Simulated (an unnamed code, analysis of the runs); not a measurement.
# linear Ag chain: one bond drawn out, part 2 of 4

How fast does the current decay across a gap in a linear Ag chain?

unnamed code; DFT PBEsol, plane waves, PAW; relaxation of a chain's period (the session's first sound run).

So far. Step 2 (The relaxed wire): The cell's length comes to 2.596 Å with no moment.

## (3) The wire at its relaxed period

This step: DFT PBEsol, plane waves, PAW; channels and complex bands of a perfect chain (unnamed code).

At the relaxed period the Bloch states of the perfect chain are found at each energy: those that move forward count the open channels, and those that decay describe how a disturbance dies away inside the wire itself. An energy step of 0.035 eV is under the 0.039 eV that the program asks for its thermal average at 300 K.

The input, input.yaml:

```yaml
crystal:
  lattice:
    - [7.5, 0.0, 0.0]
    - [0.0, 7.5, 0.0]
    - [0.0, 0.0, 2.5958089712]
  atoms:
    - { symbol: Ag, position: [0.5, 0.5, 0.0] }
kpoints:
  mp_grid: { grid: [1, 1, 31] }
scf:
  occupations: { method: fermi_dirac, width: 0.05 }
hamiltonian:
  xc: pbesol
output:
  transmission:
    e_range: [-2, 2]
    de: 0.035
    kmesh: [1, 1]
    reduced_basis: true
    leads: [[0, 0]]
```

The run is started by

```console
$ dft run input.yaml --threads 4 --pin off --max-ram 8192MiB --backend cpu --events-out ev --progress --plain --runs-dir out
```

Numbers of over 12 decimals in the logs are rounded to 6 here.

Output:

```text
[...]
Crystal: 1 atoms, lattice volume = 146.014 Å³
Basis set: ecut = 420 eV, 2857 PW (Γ)
Bands: 14, of which v1, the nominal top of the filled ones, is band 10 counted from 1 (9 counted from 0)
Symmetry: 16 space group operations
[...]
k-points: 16 of 31
[...]
SCF iter   1: F=—  HF=-7520.501748 eV  |F-HF|=—  |Δ(HF+E_count)|=         —  Δρ=1.11e-3  dr2=1.80e-3  ethr=1.77e-3  ⟨swp⟩=5.2  Hψ=1135  notcnv=0
[...]
SCF iter   6: F=-7520.504264 eV  HF=-7520.504264 eV  |F-HF|=2.89e-9  |Δ(HF+E_count)|=   4.69e-8  Δρ=9.49e-7  dr2=1.62e-9  ethr=2.47e-10  ⟨swp⟩=2.8  Hψ=698  notcnv=0
SCF 1 converged in 6 iterations: F = -7520.504264 eV  dr2 = 1.62e-9
[...]
transmission: 4 of 24 steps passed
transmission: 8 of 24 steps passed
[...]
transmission: 24 of 24 steps passed
SCF converged after 6 iterations
Free energy (F): -7520.504264 eV
[...]
Internal energy: -7520.500383 eV  (E = F + TS)
E sigma→0 (E₀):  -7520.502323 eV
Entropy (-TS):   -0.003881 eV (-3.881 meV/atom)
Fermi energy:    -2.642375 eV
[...]
--- Band table (eV; the first three rows and the last of 16) ---
  k-point 0: bands = [... 6 lower, -5.4658, -4.4741, -4.4741, -3.8082, 0.6993, 0.6993, 2.2477, 3.4582]
  k-point 1: bands = [... 6 lower, -5.4621, -4.5013, -4.5013, -3.7913, 0.7366, 0.7366, 2.2698, 3.4805]
  k-point 2: bands = [... 6 lower, -5.4513, -4.5801, -4.5801, -3.7404, 0.8462, 0.8462, 2.3364, 3.5473]
  k-point 15: bands = [... 6 lower, -5.0990, -5.0985, -4.2802, 1.2355, 3.5326, 6.0654, 6.0654, 7.3563]
--- Transmission ---
  basis      : 497 plane waves across, 4 finite elements along
  points     : 1, standing for a mesh of 1 x 1
  filling    : by the input's occupations and mesh, since the crystals that have channels conduct as metals do. If one of these is a semiconductor, that mesh has misplaced its level
  energies   : 115 from -2.000000 to 1.990000 eV about the Fermi level, 0.035000 eV apart; the leads are filled to 0.000000 eV, and channels, transmission and decay are at -0.005000 eV
  crystal 0  : Ag1, at the sites [0, 0], period 2.5958 Å: whole cells are its period
    offset         : up to 0.0000 Å between an atom of the period and one for which it stands
    filled         : 31.2 meV over the level at which it is neutral
    channels       : 1.000000e0 a spin
    conductance    : 1.3774e14 S/m² at 300 K; may be off by some 0.0 % by where its bands' edges are placed, 0.0 % from the distance to neutral
```

It took 7.3 s on 4 threads of Arm Neoverse V2, shared host; peak memory 0.43 GiB.

Reading the cycles: dr2 is the Hartree energy of the density residual (eV), the measure of convergence; HF is the Harris–Foulkes estimate of the energy, which meets the free energy F at convergence.

This step gave:

| Item | Value |
| --- | --- |
| energy at zero smearing | -7520.5023 eV |
| channels at the energy nearest the Fermi level, one spin | 1 |
| conductance of the lead as this run defines it | 1.0000 G₀ |
| band gap | 0 eV |

Open channels of the lead, one spin against energy, zero at the Fermi level:

```tsv
energy (eV)	open channels of the lead, one spin
-2.0000	3
-1.7550	1
-1.5100	0
-1.2650	0
-0.9850	1
-0.7400	1
-0.4950	1
-0.2500	1
-0.0050	1
0.2400	1
0.4850	1
0.7650	1
1.0100	1
1.2550	1
1.5000	1
1.7450	1
```

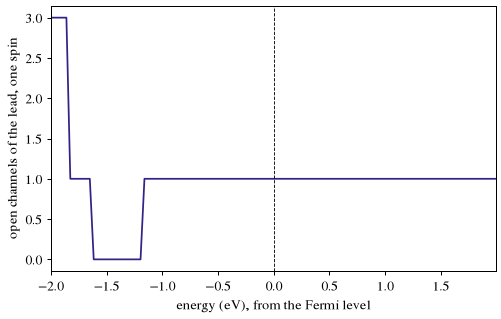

Open channels of the lead, one spin, plotted against energy.

The slowest values at each energy, most degenerate partners merged, listed up to 1.5 1/Å. Table of Im kz of the slowest decaying states by energy, zero at the Fermi level:

```tsv
energy (eV)	decay 1 (Å⁻¹)	decay 2 (Å⁻¹)	decay 3 (Å⁻¹)	decay 4 (Å⁻¹)
-2.0000	0.560	0.719	0.719	1.38
-1.7550	0.129	0.469	0.840	0.840
-1.5100	0.165	0.254	0.357	0.928
-1.2650	0.190	0.288	0.324	0.996
-0.9850	0.379	0.384	1.06	1.06
-0.7400	0.414	0.451	1.10	1.11
-0.4950	0.440	0.509	1.14	1.14
-0.2500	0.459	0.559	1.18	1.18
-0.0050	0.473	0.603	1.16	1.21
0.2400	0.482	0.643	1.14	1.22
0.4850	0.486	0.678	1.10	1.20
0.7650	0.486	0.713	1.07	1.17
1.0100	0.481	0.740	1.04	1.15
1.2550	0.472	0.765	1.00	1.13
1.5000	0.458	0.787	0.969	1.11
1.7450	0.440	0.807	0.933	1.09
```

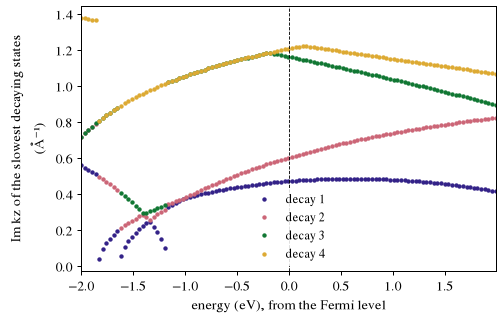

Im kz of the slowest decaying states against energy.

By hand: the program gives 1.3774 × 10^14 S/m² over the cell's cross-section of 56.25 Å² = 5.625 × 10^-19 m², so one cell conducts 7.748 × 10^-5 S. Divided by G0 = 2e²/h = 7.748 × 10^-5 S this is 1.000 G0, a resistance of 12.9 kΩ.

At the computed energy nearest the Fermi level there are 1 channel a spin, and the thermal average gives 1.000 G₀.

## (4) Transmission between the leads, stretch of the bond -0.2 Å

This step: DFT PBEsol, plane waves, PAW; transmission of a junction in a chain (unnamed code).

System of this step: linear Ag chain. The cell holds 12 atoms: 12 Ag. Cell: a = 7.500 Å, b = 7.500 Å, c = 30.950 Å, α = 90.0°, β = 90.0°, γ = 90.0°. Vacuum lies along a and b. The structure's axis is c.

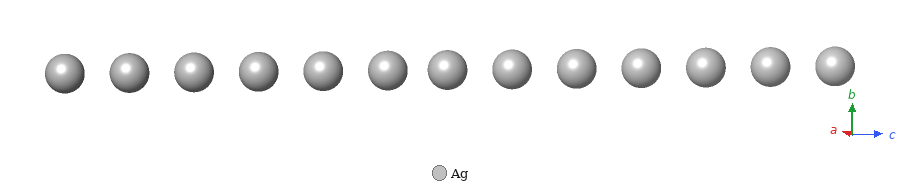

The cell of this step (silver light grey). Some periodic images of atoms are drawn too.

The cell is now read as a scatterer between two semi-infinite leads, named by two sites one period apart. The scattering states in its self-consistent potential are matched to the leads' states at each energy. One point across is taken, as for a wire in vacuum.

The input, input.yaml:

```yaml
crystal:
  lattice:
    - [7.5, 0.0, 0.0]
    - [0.0, 7.5, 0.0]
    - [0.0, 0.0, 30.9497076544]
  atoms:
    - { symbol: Ag, position: [0.5, 0.5, 0.0] }
    - { symbol: Ag, position: [0.5, 0.5, 0.083871841] }
    - { symbol: Ag, position: [0.5, 0.5, 0.167743683] }
    - { symbol: Ag, position: [0.5, 0.5, 0.251615524] }
    - { symbol: Ag, position: [0.5, 0.5, 0.335487366] }
    - { symbol: Ag, position: [0.5, 0.5, 0.419359207] }
    - { symbol: Ag, position: [0.5, 0.5, 0.496768952] }
    - { symbol: Ag, position: [0.5, 0.5, 0.580640793] }
    - { symbol: Ag, position: [0.5, 0.5, 0.664512634] }
    - { symbol: Ag, position: [0.5, 0.5, 0.748384476] }
    - { symbol: Ag, position: [0.5, 0.5, 0.832256317] }
    - { symbol: Ag, position: [0.5, 0.5, 0.916128159] }
kpoints:
  mp_grid: { grid: [1, 1, 4] }
scf:
  occupations: { method: fermi_dirac, width: 0.05 }
hamiltonian:
  xc: pbesol
output:
  transmission:
    e_range: [-2, 2]
    de: 0.035
    kmesh: [1, 1]
    reduced_basis: true
    leads: [[11, 0]]
  dos: { projected: true, e_range: [-4, 3] }
  write_potential: true
  write_density: true
  volumetric_format: npy
```

Output:

```text
[...]
Crystal: 12 atoms, lattice volume = 1740.921 Å³
Basis set: ecut = 420 eV, 34087 PW (Γ)
Bands: 137, of which v1, the nominal top of the filled ones, is band 114 counted from 1 (113 counted from 0)
Symmetry: 16 space group operations
[...]
k-points: 3 of 4
[...]
SCF iter   1: F=—  HF=-90245.890562 eV  |F-HF|=—  |Δ(HF+E_count)|=         —  Δρ=1.17e-3  dr2=2.85e-2  ethr=1.77e-3  ⟨swp⟩=8.3  Hψ=1799  notcnv=0  defer=2
[...]
SCF iter   8: F=-90245.918886 eV  HF=-90245.918886 eV  |F-HF|=2.24e-8  |Δ(HF+E_count)|=   3.28e-7  Δρ=7.87e-7  dr2=1.54e-8  ethr=4.39e-11  ⟨swp⟩=12.3  Hψ=1546  notcnv=0
SCF 1 converged in 8 iterations: F = -90245.918886 eV  dr2 = 1.54e-8
[...]
transmission: 39 of 234 steps passed
transmission: 78 of 234 steps passed
[...]
transmission: 234 of 234 steps passed
WARN: The output density's exchange-correlation potential varies sharply where the density is thin. Do not read a vacuum level from v_tot or v_xc, or from such a field of the output density. On a cell that repeats whose density bears no net charge and no dipole along the vacuum's axis use v_es (v_loc + v_h of the components); under efield.dipole_correction with no amplitude use v_es + v_field, which holds any externa [...]
SCF converged after 8 iterations
Free energy (F): -90245.918886 eV
[...]
Internal energy: -90245.877375 eV  (E = F + TS)
E sigma→0 (E₀):  -90245.898131 eV
Entropy (-TS):   -0.041511 eV (-3.459 meV/atom)
Fermi energy:    -2.658169 eV
[...]
--- Band table (eV) ---
  k-point 0: bands = [... 110 lower, -3.6797, -3.3457, -3.3213, -2.6687, -2.6503, -1.5467, -1.5268, 0.0641, ... 19 higher]
  k-point 1: bands = [... 110 lower, -3.6285, -3.4490, -3.1986, -2.8640, -2.4266, -1.8663, -1.1748, -0.3672, ... 19 higher]
  k-point 2: bands = [... 110 lower, -3.5611, -3.5336, -3.0538, -3.0322, -2.1738, -2.1517, -0.7899, -0.7768, ... 19 higher]
--- Transmission ---
  basis      : 497 plane waves across, 39 finite elements along
  points     : 1, standing for a mesh of 1 x 1
[...]
crystal 0  : Ag1, at the sites [11, 0], period 2.5958 Å, over 31.15 Å; its Hamiltonian steps by up to 0.9 meV
[...]
filled         : 0.5 meV under the level at which it is neutral
    channels       : 1.000000e0 a spin
[...]
junction   : crystal 0 to crystal 0, -0.60 to 27.75 Å
    transmission   : 9.956113e-1 a spin
    error estimate : 8.182032e-5 a spin from the reduction of the transverse basis, at the most 2.014740e-3 at -1.965000 eV
    conductance    : 1.3714e14 S/m² at 300 K (1.3714e14 on every other energy)
    error estimate : 0.0 % from the energy spacing and 0.0 % from band edges of the leads and from resonances (wavevectors taken as independent; lower de), 0.0 % from the reduction of the transverse basis, 0.0 % from the steps of its leads' Hamiltonians or their offsets (lay more layers), 0.0 % from the distance to neutral
    resistance     : 3.2113e-5 Ω µm² beyond half of each lead's own
```

Wall time 33 s (4 threads); peak memory 3.1 GiB; 2.1 min of CPU time.

Numbers from this step:

- energy at zero smearing: -90245.8981 eV
- transmission at the energy nearest the Fermi level, one spin: 0.9956
- step of the lead's Hamiltonian: 0.9 meV
- conductance of the junction: 0.9956 G₀

Transmission, one spin against energy, zero at the Fermi level:

```tsv
energy (eV)	transmission, one spin
-2.000	2.48
-1.790	0.792
-1.615	0.280
-1.405	0
-1.195	0
-0.985	0.896
-0.810	0.962
-0.600	0.981
-0.390	0.990
-0.215	0.994
-0.005	0.996
0.205	0.996
0.415	0.996
0.590	0.996
0.800	0.997
1.010	0.998
1.185	0.998
1.395	0.999
1.605	0.999
1.815	0.999
```

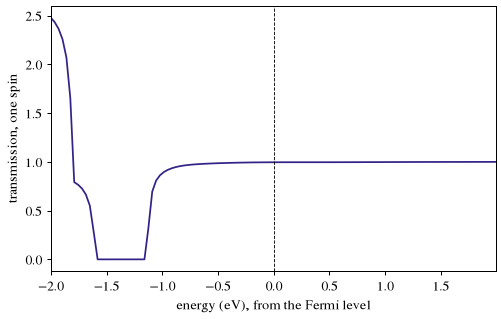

Transmission, one spin against energy.

Open channels of the lead, one spin against energy, zero at the Fermi level:

```tsv
energy (eV)	open channels of the lead, one spin
-2.0000	3
-1.7550	1
-1.5100	0
-1.2650	0
-0.9850	1
-0.7400	1
-0.4950	1
-0.2500	1
-0.0050	1
0.2400	1
0.4850	1
0.7650	1
1.0100	1
1.2550	1
1.5000	1
1.7450	1
```

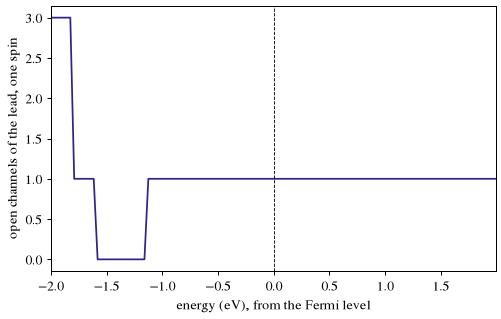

Open channels of the lead, one spin, plotted against energy.

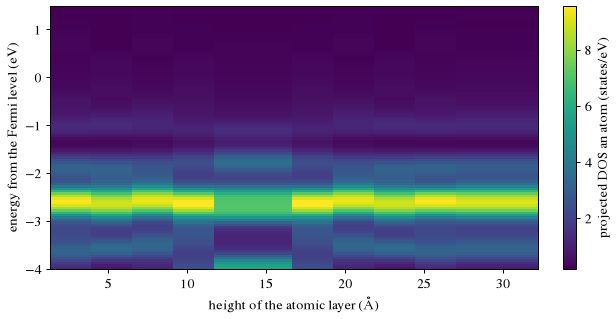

Projected DOS an atom over height of the atomic layer and energy from the Fermi level. Layers: Ag Ag Ag Ag Ag Ag Ag Ag Ag Ag Ag Ag (hydrogen named only where alone); broadened by a Gaussian of 0.15 eV, since few k-points sample the long cell.

By hand: the program gives 1.3714 × 10^14 S/m² over the cell's cross-section of 56.25 Å² = 5.625 × 10^-19 m², so one cell conducts 7.714 × 10^-5 S. Divided by G0 = 2e²/h = 7.748 × 10^-5 S this is 0.996 G0, a resistance of 13.0 kΩ.

The conductance is 0.996 G₀, with 1 channel a spin open in the lead. The lead's Hamiltonian steps by 0.9 meV, which the program lets pass, though it counts in the error estimate.

## (5) The open system, stretch of the bond 0.3 Å

The bond is now opened by 0.3 Å, the other bonds kept.

The cell differs from the one that the last finished run ended in (c 30.950 → 31.450 Å).

input.yaml, the sections that differ from step 4:

```yaml
crystal:
  lattice:
    - [7.5, 0.0, 0.0]
    - [0.0, 7.5, 0.0]
    - [0.0, 0.0, 31.4497076544]
  atoms:
    - { symbol: Ag, position: [0.5, 0.5, 0.0] }
    - { symbol: Ag, position: [0.5, 0.5, 0.082538413] }
    - { symbol: Ag, position: [0.5, 0.5, 0.165076827] }
    - { symbol: Ag, position: [0.5, 0.5, 0.24761524] }
    - { symbol: Ag, position: [0.5, 0.5, 0.330153654] }
    - { symbol: Ag, position: [0.5, 0.5, 0.412692067] }
    - { symbol: Ag, position: [0.5, 0.5, 0.50476952] }
    - { symbol: Ag, position: [0.5, 0.5, 0.587307933] }
    - { symbol: Ag, position: [0.5, 0.5, 0.669846346] }
    - { symbol: Ag, position: [0.5, 0.5, 0.75238476] }
    - { symbol: Ag, position: [0.5, 0.5, 0.834923173] }
    - { symbol: Ag, position: [0.5, 0.5, 0.917461587] }
# kpoints, scf, hamiltonian, output: as in step 4
```

Output:

```text
[...]
Crystal: 12 atoms, lattice volume = 1769.046 Å³
Basis set: ecut = 420 eV, 34585 PW (Γ)
Bands: 137, of which v1, the nominal top of the filled ones, is band 114 counted from 1 (113 counted from 0)
Symmetry: 16 space group operations
[...]
k-points: 3 of 4
[...]
SCF iter   1: F=—  HF=-90245.897372 eV  |F-HF|=—  |Δ(HF+E_count)|=         —  Δρ=1.18e-3  dr2=6.60e-2  ethr=1.77e-3  ⟨swp⟩=7.7  Hψ=1761  notcnv=0  defer=1
[...]
SCF iter   8: F=-90245.918554 eV  HF=-90245.918554 eV  |F-HF|=3.75e-8  |Δ(HF+E_count)|=   2.26e-7  Δρ=9.76e-7  dr2=1.90e-8  ethr=4.39e-11  ⟨swp⟩=12.7  Hψ=1581  notcnv=0
SCF 1 converged in 8 iterations: F = -90245.918554 eV  dr2 = 1.90e-8
[...]
transmission: 40 of 240 steps passed
transmission: 80 of 240 steps passed
[...]
transmission: 240 of 240 steps passed
[...]
SCF converged after 8 iterations
Free energy (F): -90245.918554 eV
[...]
Internal energy: -90245.876700 eV  (E = F + TS)
E sigma→0 (E₀):  -90245.897627 eV
Entropy (-TS):   -0.041853 eV (-3.488 meV/atom)
Fermi energy:    -2.688704 eV
[...]
--- Band table (eV) ---
  k-point 0: bands = [... 110 lower, -3.6769, -3.3606, -3.3262, -2.7073, -2.6732, -1.6271, -1.5793, -0.0600, ... 19 higher]
  k-point 1: bands = [... 110 lower, -3.6295, -3.4553, -3.2126, -2.8883, -2.4647, -1.9220, -1.2530, -0.4709, ... 19 higher]
  k-point 2: bands = [... 110 lower, -3.5682, -3.5331, -3.0792, -3.0445, -2.2321, -2.1859, -0.8948, -0.8540, ... 19 higher]
--- Transmission ---
  basis      : 497 plane waves across, 40 finite elements along
  points     : 1, standing for a mesh of 1 x 1
[...]
filled         : 3.1 meV over the level at which it is neutral
    channels       : 1.000000e0 a spin
[...]
junction   : crystal 0 to crystal 0, -0.60 to 28.25 Å
    transmission   : 9.840408e-1 a spin
[...]
conductance    : 1.3554e14 S/m² at 300 K (1.3554e14 on every other energy)
[...]
resistance     : 1.1839e-4 Ω µm² beyond half of each lead's own
```

It took 33 s on 4 threads; peak memory 3.1 GiB; 2.1 min of CPU time.

This step gave:

- energy at zero smearing: -90245.8976 eV
- transmission at the energy nearest the Fermi level, one spin: 0.9840
- step of the lead's Hamiltonian: 1.2 meV
- conductance of the junction: 0.9840 G₀

Transmission, one spin against energy, zero at the Fermi level:

```tsv
energy (eV)	transmission, one spin
-2.0000	2.02
-1.7550	0.614
-1.5100	0
-1.2650	0
-0.9850	0.814
-0.7400	0.939
-0.4950	0.964
-0.2500	0.978
-0.0050	0.984
0.2400	0.983
0.4850	0.982
0.7650	0.984
1.0100	0.987
1.2550	0.989
1.5000	0.991
1.7450	0.993
```

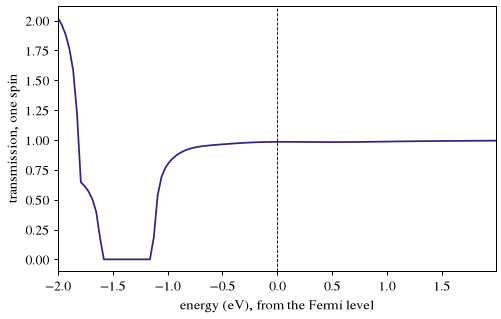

Transmission, one spin against energy.

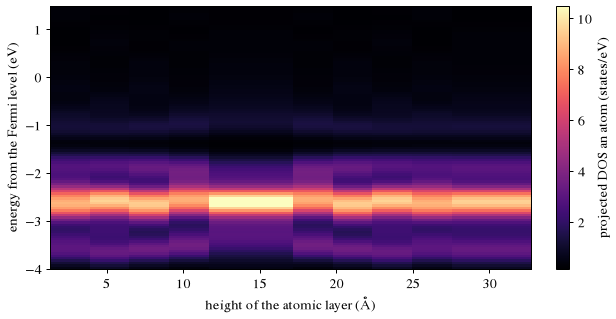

Projected DOS an atom over height of the atomic layer and energy from the Fermi level. Layers: Ag Ag Ag Ag Ag Ag Ag Ag Ag Ag Ag Ag (hydrogen named only where alone); broadened by a Gaussian of 0.15 eV, since few k-points sample the long cell.

The conductance is 0.984 G₀, with 1 channel a spin open in the lead. The conductance is 0.99 times that of the last run that gave one. The lead's Hamiltonian steps by 1.2 meV, which the program lets pass, though it counts in the error estimate.

## (6) Conductance and thermopower from T(E)

This step: Landauer integrals over the computed T(E), interpolated linearly between its energies (analysis of the runs above).

Conductance and thermopower are moments of T(E) over the thermal window; sliding the window along E stands for a gate that leaves T(E) rigid.

Numbers from this step:

```
conductance at 300 K, interpolated from T(E) : 0.9839 G₀
thermopower at 300 K                         : -0.04714 μV/K
Lorenz number over L0                        : 0.9990
```

T(E) held rigid; rough near sharp steps of T(E). Table of conductance at 300 K by shift of the leads' level:

```tsv
shift of the leads' level (eV)	conductance at 300 K (G₀)
-1.50	0.00593
-1.25	0.00478
-1.00	0.770
-0.75	0.936
-0.50	0.963
-0.25	0.978
0.00	0.984
0.25	0.983
0.50	0.982
0.75	0.983
1.00	0.986
1.25	0.989
1.50	0.991
```

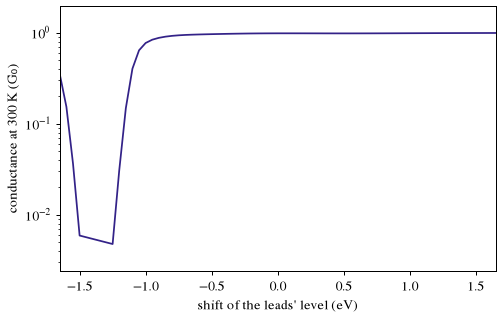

Conductance at 300 K, plotted against shift of the leads' level.

T(E) held rigid; rough near sharp steps of T(E). The thermopower at 300 K by shift of the leads' level:

```tsv
shift of the leads' level (eV)	thermopower at 300 K (μV/K)
-1.50	436
-1.25	-479
-1.00	-18.4
-0.75	-1.68
-0.50	-0.546
-0.25	-0.321
0.00	-0.0471
0.25	0.0502
0.50	0
0.75	-0.0718
1.00	-0.0913
1.25	-0.0735
1.50	-0.0527
```

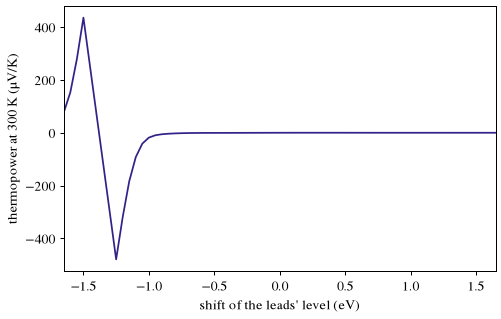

Thermopower at 300 K, plotted against shift of the leads' level.

The two levels move by half the bias each and T(E) is held rigid. Current from the zero-bias T(E) against bias:

```tsv
bias (V)	current from the zero-bias T(E) (μA)
0.000	0
0.100	7.62
0.200	15.2
0.300	22.9
0.400	30.5
0.500	38.1
0.600	45.7
0.700	53.3
0.800	60.8
0.900	68.4
1.000	75.9
1.100	83.5
1.200	91.0
1.300	98.5
1.400	106
1.500	113
1.600	121
1.700	128
1.800	135
1.900	143
2.000	150
```

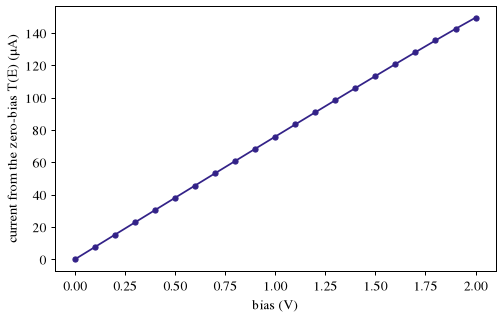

Current from the zero-bias T(E), plotted against bias.

By hand, Mott's formula: S = −(π²k²T/3e) d ln T/dE, and π²k²T/3e = 7.33 μV/K × eV at 300 K. The computed T is 0.983 at -0.075 eV and 0.984 at +0.065 eV, so d ln T/dE ≈ 0.00663 per eV and S ≈ -0.0486 μV/K, against -0.0471 from the integrals.

The thermopower is -0.0471 μV/K. The Lorenz ratio is 1.00, where the Wiedemann-Franz law gives 1. Moving the level by up to 0.1 eV either way gives -0.14 to 0.015 μV/K.

(Part 2 of 4 ends here.)

[Logs are printed without paths, hosts, clocks, repeated set-up lines and the standing remarks that a program may print on its own settings, such as how far it seeks lower states.]

[Hosts, paths, dates, database ids (printed as entryN), source tags and the programs' standing remarks are cut or masked in the printed files.]
